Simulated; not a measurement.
```xyz
6
charge 0, multiplicity 1
O     0.6385   -2.7970    0.6593
Si    0.7228   -1.7490   -0.6179
C     0.0295   -0.1919   -0.1711
Si   -0.6068    1.3438    0.0862
H    -0.4946    2.2229   -1.1252
H     1.0013   -3.6658    0.4693
```

Describe the molecule in this file.

The molecule is CH₂OSi₂. The point group is Cs. All atoms lie on one plane. Coordination: 1 O bent; 2 Si bent; 1 C linear.

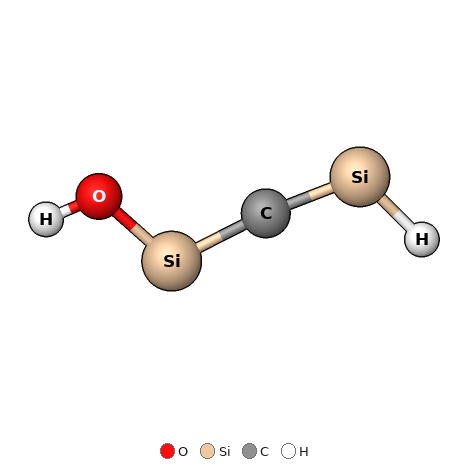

The picture comes from a calculation with the program.

The PBE0-D4/def2-TZVPP run behind this (6 atoms in its input) took 2.4 s (wall time) on 2 threads of Arm Neoverse V2. The host was shared, so the time is rough. The program was a development build.
